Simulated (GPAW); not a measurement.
# BaTiO3 (P4mm): the Ti K absorption edge, part 3 of 4

How does the Ti K edge of BaTiO3 (P4mm) move when the bonds are compressed or stretched?

GPAW 26.7.0; X-ray absorption from dipole matrix elements to empty bands, plane-wave PAW LDA.

So far. Step 4 (Spectrum with FCH, Ti atom 2): The hole costs E(hole) − E(ground) = 4963.17 eV, and the lowest empty level of the hole cell on the spectrum's mesh lies at 7.61 eV, which puts the zero at 4970.77 eV. One term is added: -22.68 eV, since the hole is spin-paired here and a spin-polarised one costs that much less in the free atom (computed apart). The photon energy is then 4948.09 eV. The tabulated edge of the element is 4966 eV.

The database entry behind the starting cell differs from later determinations by our own check (c/a about 0.6 % short), so it need not match the best structure at ambient conditions.

**7. Reference energy of the supercell**

Level of this step: plane-wave PAW DFT, LDA, self-consistent field (GPAW).

The cell changes for the next run, so it gets a reference energy of its own.

The cell differs from the one that the last finished run ended in (a 5.541 → 5.599 Å, b 5.541 → 5.599 Å, c 5.554 → 5.612 Å).

scf.py

```python
import numpy as np
from ase import Atoms
from ase.parallel import parprint, paropen
from gpaw import GPAW, PW, FermiDirac, Mixer, MixerDif, setup_paths
from gpaw.test import gen
setup_paths.insert(0, '.')
gen('Ti', name='nch1s', xcname='LDA', corehole=(1, 0, 0), write_xml=True)
from gpaw.mpi import world
world.barrier()

atoms = Atoms('Ba2Ti2O6',
    cell=[[-3.95939522, 3.95939522, 0],
     [-3.95939522, -3.95939522, 0],
     [3.95939522, 0, 3.97741137]],
    scaled_positions=[[0, 0, 0],
     [0.5, 0.5, 0],
     [0.245, 0.745, 0.49],
     [0.745, 0.245, 0.49],
     [0.5085, 0.0085, 0.517],
     [0.0085, 0.5085, 0.517],
     [0.0085, 0.0085, 0.517],
     [0.5085, 0.5085, 0.517],
     [0.0095, 0.5095, 0.019],
     [0.5095, 0.0095, 0.019]],
    pbc=True)
atoms.calc = calc = GPAW(legacy_gpaw=True, mode=PW(500, force_complex_dtype=True), xc='LDA', setups={2: 'nch1s'},
    kpts={'size': (4, 4, 4), 'gamma': True}, occupations=FermiDirac(0.02),
    charge=0, mixer=Mixer(0.1, 5, 50), maxiter=150,
    convergence={'density': 0.0001, 'eigenstates': 1e-6}, txt='scf.txt')
energy = atoms.get_potential_energy() + calc.get_reference_energy()
ef = calc.get_fermi_level()
out = dict(energy=energy, fermi=ef, forces=atoms.get_forces().tolist())
parprint(f'all-electron energy {energy:.4f} eV, Fermi level {ef:.4f} eV')
ev = np.array([[calc.get_eigenvalues(k, s) for k in range(len(calc.get_ibz_k_points()))] for s in range(calc.get_number_of_spins())])
out['homo'], out['lumo'], out['counts'] = ev[ev < ef].max(), ev[ev > ef].min(), sorted(set((ev < ef).sum((0, 2)).tolist()))
out['filled'] = (ev[:, 0] < ef).sum(1).tolist()
import json
with paropen('out.json', 'w') as f:
    json.dump(out, f)
```

Run with:

```console
$ OMP_NUM_THREADS=1 mpirun -n 4 gpaw python scf.py
```

Numbers of over 12 decimals in the logs are rounded to 6 here.

Log:

```text
Input parameters:
  convergence: {density: 0.0001,
                eigenstates: 1e-06}
  kpts: {gamma: True,
         size: (4, 4, 4)}
  maxiter: 150
  mixer: {backend: pulay,
          beta: 0.1,
          method: separate,
          nmaxold: 5,
          weight: 50}
  mode: {ecut: 500.0,
         force_complex_dtype: True,
         name: pw}
  occupations: {fixmagmom: False,
                name: fermi-dirac,
[...]
4s(2) :    -0.168799     0.990650
3p(6) :    -1.425558     0.436626
4p(0) :    -0.056429     0.981035
3d(2) :    -0.164024     0.588737
*d    :     0.835976
--------------------------------

Diagonalizing with gridspacing h=0.050

state   all-electron     PAW
-------------------------------
3s:      -2.287902    -2.288205
3p:      -1.425558    -1.426242
3d:      -0.164024    -0.164519
*f:                    0.065395
-------------------------------
all-electron energy -500815.8123 eV, Fermi level 8.4700 eV
[key lines of the parts left out:]
Converged after 15 iterations.
Dipole moment: (3.724444, -0.000000, -5.311625) |e|*Ang
Free energy:    -84.918706
Fermi level: 8.46999
```

It took 26 s on 4 MPI ranks of Arm Neoverse V2, shared host; peak memory 0.26 GiB.

Reference energy: -500815.812 eV with the cores included.

**8. Spectrum with FCH, Ti atom 2**

Shorter bonds are expected to push antibonding states and scattering resonances up, and longer ones down; the cell is scaled to test that.

Changed against the first core-hole run: volume scale from 1 to 0.97.

xas.py

```python
import numpy as np
from ase import Atoms
from ase.parallel import parprint, paropen
from gpaw import GPAW, PW, FermiDirac, Mixer, MixerDif, setup_paths
from gpaw.test import gen
setup_paths.insert(0, '.')
gen('Ti', name='fch1s', xcname='LDA', corehole=(1, 0, 1), write_xml=True)
from gpaw.mpi import world
world.barrier()

atoms = Atoms('Ba2Ti2O6',
    cell=[[-3.95939522, 3.95939522, 0],
     [-3.95939522, -3.95939522, 0],
     [3.95939522, 0, 3.97741137]],
    scaled_positions=[[0, 0, 0],
     [0.5, 0.5, 0],
     [0.245, 0.745, 0.49],
     [0.745, 0.245, 0.49],
     [0.5085, 0.0085, 0.517],
     [0.0085, 0.5085, 0.517],
     [0.0085, 0.0085, 0.517],
     [0.5085, 0.5085, 0.517],
     [0.0095, 0.5095, 0.019],
     [0.5095, 0.0095, 0.019]],
    pbc=True)
atoms.calc = calc = GPAW(legacy_gpaw=True, mode=PW(500, force_complex_dtype=True), xc='LDA', setups={2: 'fch1s'},
    kpts={'size': (4, 4, 4), 'gamma': True}, occupations=FermiDirac(0.02),
    charge=0, mixer=Mixer(0.1, 5, 50), maxiter=150,
    convergence={'density': 0.0001, 'eigenstates': 1e-6}, txt='scf.txt')
energy = atoms.get_potential_energy() + calc.get_reference_energy()
ef = calc.get_fermi_level()
out = dict(energy=energy, fermi=ef, forces=atoms.get_forces().tolist())
parprint(f'all-electron energy {energy:.4f} eV, Fermi level {ef:.4f} eV')
ev = np.array([[calc.get_eigenvalues(k, s) for k in range(len(calc.get_ibz_k_points()))] for s in range(calc.get_number_of_spins())])
out['homo'], out['lumo'], out['counts'] = ev[ev < ef].max(), ev[ev > ef].min(), sorted(set((ev < ef).sum((0, 2)).tolist()))
out['filled'] = (ev[:, 0] < ef).sum(1).tolist()

from ase.units import Ha
from gpaw.xas import dipole_matrix_elements
nb = int(calc.get_number_of_electrons() / 2) + 87
top, nb = nb, nb + 8 + nb // 12
nscf = calc.fixed_density(kpts={'size': (6, 6, 6), 'gamma': True}, nbands=nb,
    convergence={'bands': top, 'eigenstates': 5e-3}, maxiter=60, txt='nscf.txt')
cell = atoms.cell.array
ops = [cell.T @ U.T @ np.linalg.inv(cell.T) for U in nscf.wfs.kd.symmetry.op_scc]
filled = [40]  # bands filled in the ground state, by spin
E = np.arange(-6, 34, 0.1)
fwhm = np.interp(E, [4, 25], [0.94, 3.5])
Y, X, zero, highest = 0, 0, 1e9, 1e9
for spin in range(nscf.get_number_of_spins()):
    wfs = nscf.wfs
    mine = wfs.bd.get_slice()  # this rank's bands
    A = dipole_matrix_elements(wfs.setups[2])
    eps = np.zeros((wfs.kd.nibzkpts, nb))
    d = np.zeros((3, A.shape[1], wfs.kd.nibzkpts, nb), complex)
    for kpt in wfs.kpt_u:
        if kpt.s == spin and 2 in kpt.P_ani:
            eps[kpt.k, mine] = kpt.eps_n * Ha
            d[:, :, kpt.k, mine] = (kpt.weight * wfs.nspins / 2) ** 0.5 * np.inner(A, kpt.P_ani[2])
    world.sum(eps)
    world.sum(d)
    T = np.einsum('amkn,bmkn->abkn', d, d.conj()).real
    T = sum(np.einsum('ai,ijkn,bj->abkn', R, T, R) for R in ops) / len(ops)
    empty = np.ones_like(eps, bool) & (np.arange(nb) >= filled[spin])
    zero, highest = min(zero, eps[empty].min()), min(highest, eps[:, top - 1].min())
    lines = [(eps, T, empty)] if spin == 0 else lines + [(eps, T, empty)]
for eps, T, empty in lines:
    f = np.einsum('aakn->akn', T).reshape(3, -1)
    x = eps.ravel() - zero
    w = np.interp(x, E, fwhm) / 2.35482
    g = np.exp(-0.5 * ((E[:, None] - x) / w) ** 2) / (w * (2 * np.pi) ** 0.5)
    Y = Y + (f * empty.ravel()) @ g.T
    X = X + (f * ~empty.ravel()) @ g.T
out.update(E=E.round(2).tolist(), xas=Y.tolist(), xes=X.tolist(), zero=zero, valid=highest - zero, nk=len(eps), nb=nb)
for i in range(0, len(E), 10):
    parprint(f'{E[i]:7.2f}', *(f'{v:10.3e}' for v in Y[:, i]))
import json
with paropen('out.json', 'w') as f:
    json.dump(out, f)
```

Run with:

```console
$ OMP_NUM_THREADS=1 mpirun -n 4 gpaw python xas.py
```

Log:

```text
Input parameters:
  convergence: {density: 0.0001,
                eigenstates: 1e-06}
  kpts: {gamma: True,
         size: (4, 4, 4)}
  maxiter: 150
  mixer: {backend: pulay,
          beta: 0.1,
          method: separate,
          nmaxold: 5,
          weight: 50}
  mode: {ecut: 500.0,
         force_complex_dtype: True,
         name: pw}
  occupations: {fixmagmom: False,
                name: fermi-dirac,
[...]
*d    :     0.333350
--------------------------------

Diagonalizing with gridspacing h=0.050

state   all-electron     PAW
-------------------------------
3s:      -2.983269    -2.983558
3p:      -2.108060    -2.108705
3d:      -0.666650    -0.667242
*f:                   -0.026873
-------------------------------
all-electron energy -495853.1626 eV, Fermi level 7.6613 eV
[...]
32.00  4.332e-07  4.332e-07  4.126e-07
  33.00  4.319e-07  4.319e-07  4.108e-07
[key lines of the parts left out:]
Converged after 18 iterations.
Dipole moment: (3.753950, 0.098743, -5.308899) |e|*Ang
Free energy:   -104.608304
Fermi level: 7.66130
```

Wall time 2 min (4 MPI ranks); peak memory 0.44 GiB; 8 min of CPU time.

```csv
E (eV),first run,this run
-2.0,0.00,0.00
-1.0,0.00,0.00
0.0,0.01,0.01
1.0,0.01,0.01
2.0,0.12,0.09
3.0,0.21,0.25
4.0,0.03,0.03
5.0,0.51,0.37
6.0,0.37,0.55
7.0,0.16,0.17
8.0,0.22,0.21
9.0,0.19,0.19
10.0,0.16,0.15
11.0,0.23,0.19
12.0,0.69,0.53
13.0,1.83,1.59
14.0,2.64,2.60
15.0,2.64,2.70
16.0,2.39,2.48
17.0,2.12,2.23
18.0,2.07,2.14
19.0,2.27,2.30
20.0,2.32,2.42
21.0,2.07,2.24
22.0,1.84,1.96
23.0,1.81,1.84
24.0,1.93,1.92
25.0,2.06,2.07
26.0,2.15,2.22
27.0,2.14,2.29
28.0,1.97,2.22
29.0,1.69,1.96
30.0,1.43,1.64
31.0,1.29,1.40
32.0,1.26,1.32
```

Against the first run the r.m.s. difference is 7 %. The highest intensity below 24 eV goes from 14.4 eV (2.70) to 14.6 eV (2.74).

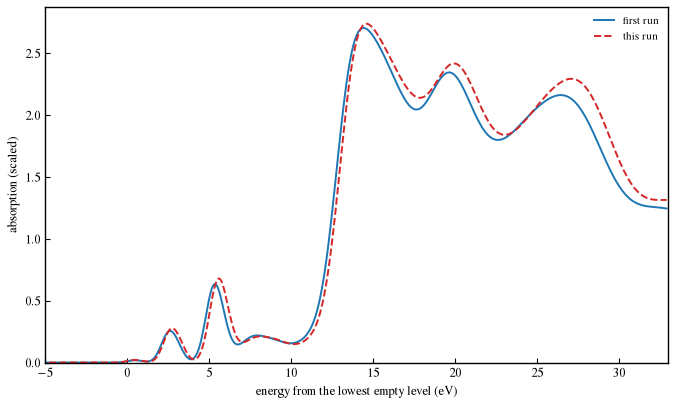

The effect of the change (volume scale from 1 to 0.97).

The photon energy of the zero moves by -0.11 eV.

**9. Reference energy of the supercell**

The cell changes for the next run, so it gets a reference energy of its own.

The cell differs from the one that the last finished run ended in (a 5.599 → 5.713 Å, b 5.599 → 5.713 Å, c 5.612 → 5.726 Å).

Edit scf.py of step 7 so:

```diff
@@ -11,5 +11,5 @@
 atoms = Atoms('Ba2Ti2O6',
-    cell=[[-3.95939522, 3.95939522, 0],
-     [-3.95939522, -3.95939522, 0],
-     [3.95939522, 0, 3.97741137]],
+    cell=[[-4.03940456, 4.03940456, 0],
+     [-4.03940456, -4.03940456, 0],
+     [4.03940456, 0, 4.05778477]],
     scaled_positions=[[0, 0, 0],
```

Run with:

```console
$ OMP_NUM_THREADS=1 mpirun -n 4 gpaw python scf.py
```

Log:

```text
Input parameters:
  convergence: {density: 0.0001,
                eigenstates: 1e-06}
  kpts: {gamma: True,
         size: (4, 4, 4)}
  maxiter: 150
  mixer: {backend: pulay,
          beta: 0.1,
          method: separate,
          nmaxold: 5,
          weight: 50}
  mode: {ecut: 500.0,
         force_complex_dtype: True,
         name: pw}
  occupations: {fixmagmom: False,
                name: fermi-dirac,
[...]
4s(2) :    -0.168799     0.990650
3p(6) :    -1.425558     0.436626
4p(0) :    -0.056429     0.981035
3d(2) :    -0.164024     0.588737
*d    :     0.835976
--------------------------------

Diagonalizing with gridspacing h=0.050

state   all-electron     PAW
-------------------------------
3s:      -2.287902    -2.288205
3p:      -1.425558    -1.426242
3d:      -0.164024    -0.164519
*f:                    0.065395
-------------------------------
all-electron energy -500815.5207 eV, Fermi level 7.7842 eV
[key lines of the parts left out:]
Converged after 16 iterations.
Dipole moment: (3.880221, -0.000000, -5.521204) |e|*Ang
Free energy:    -84.627034
Fermi level: 7.78418
```

The job ended after 28 s (4 MPI ranks; peak memory 0.26 GiB; 1.8 min of CPU time).

Reference energy: -500815.521 eV with the cores included.

**10. Spectrum with FCH, Ti atom 2**

Shorter bonds are expected to push antibonding states and scattering resonances up, and longer ones down; the cell is scaled to test that.

Changed against the first core-hole run: volume scale from 1 to 1.03.

Edit xas.py of step 8 so:

```diff
@@ -11,5 +11,5 @@
 atoms = Atoms('Ba2Ti2O6',
-    cell=[[-3.95939522, 3.95939522, 0],
-     [-3.95939522, -3.95939522, 0],
-     [3.95939522, 0, 3.97741137]],
+    cell=[[-4.03940456, 4.03940456, 0],
+     [-4.03940456, -4.03940456, 0],
+     [4.03940456, 0, 4.05778477]],
     scaled_positions=[[0, 0, 0],
@@ -39,3 +39,3 @@
 from gpaw.xas import dipole_matrix_elements
-nb = int(calc.get_number_of_electrons() / 2) + 87
+nb = int(calc.get_number_of_electrons() / 2) + 92
 top, nb = nb, nb + 8 + nb // 12
```

Run with:

```console
$ OMP_NUM_THREADS=1 mpirun -n 4 gpaw python xas.py
```

Log:

```text
Input parameters:
  convergence: {density: 0.0001,
                eigenstates: 1e-06}
  kpts: {gamma: True,
         size: (4, 4, 4)}
  maxiter: 150
  mixer: {backend: pulay,
          beta: 0.1,
          method: separate,
          nmaxold: 5,
          weight: 50}
  mode: {ecut: 500.0,
         force_complex_dtype: True,
         name: pw}
  occupations: {fixmagmom: False,
                name: fermi-dirac,
[...]
*d    :     0.333350
--------------------------------

Diagonalizing with gridspacing h=0.050

state   all-electron     PAW
-------------------------------
3s:      -2.983269    -2.983558
3p:      -2.108060    -2.108705
3d:      -0.666650    -0.667242
*f:                   -0.026873
-------------------------------
all-electron energy -495851.8721 eV, Fermi level 6.9157 eV
[...]
32.00  4.272e-07  4.272e-07  4.096e-07
  33.00  4.162e-07  4.162e-07  3.954e-07
[key lines of the parts left out:]
Converged after 18 iterations.
Dipole moment: (3.909870, 0.116933, -5.518029) |e|*Ang
Free energy:   -103.317778
Fermi level: 6.91572
```

Run time: 2.1 min. Hardware: 4 MPI ranks; peak memory 0.46 GiB.

| E (eV) | first run | this run |
| --- | --- | --- |
| -2.0 | 0.00 | 0.00 |
| -1.0 | 0.00 | 0.00 |
| 0.0 | 0.01 | 0.01 |
| 1.0 | 0.01 | 0.01 |
| 2.0 | 0.12 | 0.14 |
| 3.0 | 0.21 | 0.16 |
| 4.0 | 0.03 | 0.05 |
| 5.0 | 0.51 | 0.58 |
| 6.0 | 0.37 | 0.22 |
| 7.0 | 0.16 | 0.17 |
| 8.0 | 0.22 | 0.22 |
| 9.0 | 0.19 | 0.18 |
| 10.0 | 0.16 | 0.16 |
| 11.0 | 0.23 | 0.28 |
| 12.0 | 0.69 | 0.87 |
| 13.0 | 1.83 | 2.03 |
| 14.0 | 2.64 | 2.66 |
| 15.0 | 2.64 | 2.58 |
| 16.0 | 2.39 | 2.28 |
| 17.0 | 2.12 | 1.99 |
| 18.0 | 2.07 | 2.03 |
| 19.0 | 2.27 | 2.26 |
| 20.0 | 2.32 | 2.20 |
| 21.0 | 2.07 | 1.92 |
| 22.0 | 1.84 | 1.77 |
| 23.0 | 1.81 | 1.81 |
| 24.0 | 1.93 | 1.93 |
| 25.0 | 2.06 | 2.02 |
| 26.0 | 2.15 | 2.04 |
| 27.0 | 2.14 | 1.95 |
| 28.0 | 1.97 | 1.73 |
| 29.0 | 1.69 | 1.48 |
| 30.0 | 1.43 | 1.30 |
| 31.0 | 1.29 | 1.22 |
| 32.0 | 1.26 | 1.20 |

The scaled spectrum changes by 7 % r.m.s. The highest intensity below 24 eV goes from 14.4 eV (2.70) to 14.3 eV (2.68).

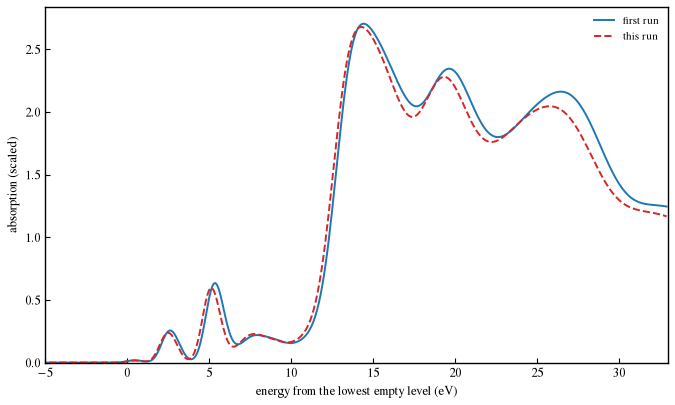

The effect of the change (volume scale from 1 to 1.03).

The photon energy of the zero moves by +0.10 eV.

**11. Supercell without a hole, the energy reference**

The cell changes for the next run, so it gets a reference energy of its own.

The cell differs from the one that the last finished run ended in (a 5.713 → 5.768 Å, b 5.713 → 5.768 Å, c 5.726 → 5.781 Å).

Edit scf.py of step 9 so:

```diff
@@ -11,5 +11,5 @@
 atoms = Atoms('Ba2Ti2O6',
-    cell=[[-4.03940456, 4.03940456, 0],
-     [-4.03940456, -4.03940456, 0],
-     [4.03940456, 0, 4.05778477]],
+    cell=[[-4.07824737, 4.07824737, 0],
+     [-4.07824737, -4.07824737, 0],
+     [4.07824737, 0, 4.09680432]],
     scaled_positions=[[0, 0, 0],
```

Run with:

```console
$ OMP_NUM_THREADS=1 mpirun -n 4 gpaw python scf.py
```

Log:

```text
Input parameters:
  convergence: {density: 0.0001,
                eigenstates: 1e-06}
  kpts: {gamma: True,
         size: (4, 4, 4)}
  maxiter: 150
  mixer: {backend: pulay,
          beta: 0.1,
          method: separate,
          nmaxold: 5,
          weight: 50}
  mode: {ecut: 500.0,
         force_complex_dtype: True,
         name: pw}
  occupations: {fixmagmom: False,
                name: fermi-dirac,
[...]
4s(2) :    -0.168799     0.990650
3p(6) :    -1.425558     0.436626
4p(0) :    -0.056429     0.981035
3d(2) :    -0.164024     0.588737
*d    :     0.835976
--------------------------------

Diagonalizing with gridspacing h=0.050

state   all-electron     PAW
-------------------------------
3s:      -2.287902    -2.288205
3p:      -1.425558    -1.426242
3d:      -0.164024    -0.164519
*f:                    0.065395
-------------------------------
all-electron energy -500815.1993 eV, Fermi level 7.4529 eV
[key lines of the parts left out:]
Converged after 16 iterations.
Dipole moment: (3.954822, -0.000000, -5.623888) |e|*Ang
Free energy:    -84.305715
Fermi level: 7.45286
```

Run time: 28 s. Hardware: 4 MPI ranks; peak memory 0.26 GiB.

Reference energy: -500815.199 eV with the cores included.

**12. Spectrum with FCH, Ti atom 2**

Shorter bonds are expected to push antibonding states and scattering resonances up, and longer ones down; the cell is scaled to test that.

Changed against the first core-hole run: volume scale from 1 to 1.06.

Edit xas.py of step 10 so:

```diff
@@ -11,5 +11,5 @@
 atoms = Atoms('Ba2Ti2O6',
-    cell=[[-4.03940456, 4.03940456, 0],
-     [-4.03940456, -4.03940456, 0],
-     [4.03940456, 0, 4.05778477]],
+    cell=[[-4.07824737, 4.07824737, 0],
+     [-4.07824737, -4.07824737, 0],
+     [4.07824737, 0, 4.09680432]],
     scaled_positions=[[0, 0, 0],
@@ -39,3 +39,3 @@
 from gpaw.xas import dipole_matrix_elements
-nb = int(calc.get_number_of_electrons() / 2) + 92
+nb = int(calc.get_number_of_electrons() / 2) + 94
 top, nb = nb, nb + 8 + nb // 12
```

Run with:

```console
$ OMP_NUM_THREADS=1 mpirun -n 4 gpaw python xas.py
```

Log:

```text
Input parameters:
  convergence: {density: 0.0001,
                eigenstates: 1e-06}
  kpts: {gamma: True,
         size: (4, 4, 4)}
  maxiter: 150
  mixer: {backend: pulay,
          beta: 0.1,
          method: separate,
          nmaxold: 5,
          weight: 50}
  mode: {ecut: 500.0,
         force_complex_dtype: True,
         name: pw}
  occupations: {fixmagmom: False,
                name: fermi-dirac,
[...]
*d    :     0.333350
--------------------------------

Diagonalizing with gridspacing h=0.050

state   all-electron     PAW
-------------------------------
3s:      -2.983269    -2.983558
3p:      -2.108060    -2.108705
3d:      -0.666650    -0.667242
*f:                   -0.026873
-------------------------------
all-electron energy -495851.0995 eV, Fermi level 6.5680 eV
[...]
32.00  4.186e-07  4.186e-07  4.012e-07
  33.00  4.028e-07  4.028e-07  3.832e-07
[key lines of the parts left out:]
Converged after 17 iterations.
Dipole moment: (3.984570, 0.125729, -5.620418) |e|*Ang
Free energy:   -102.545196
Fermi level: 6.56796
```

The job ended after 2.2 min (4 MPI ranks; peak memory 0.47 GiB; 8.7 min of CPU time).

(Part 3 of 4 ends here.)

[Banner, clock and machine lines of the logs are left out without a mark of their own.]

[Logs are printed without paths, hosts, clocks, repeated set-up lines and the standing remarks that a program may print on its own settings, such as how far it seeks lower states.]

[Hosts, paths, dates, database ids (printed as entryN), source tags and the programs' standing remarks are cut or masked in the printed files.]

[Lists of maxima count a maximum above −3 eV only where it reaches 4 % of the highest in the window and stands out from its surroundings by 2 % of it (1.5 % where it reaches 55 %); shoulders and weaker maxima are passed over, and of the rest the first, up to two pre-edge ones and the few strongest are named.]
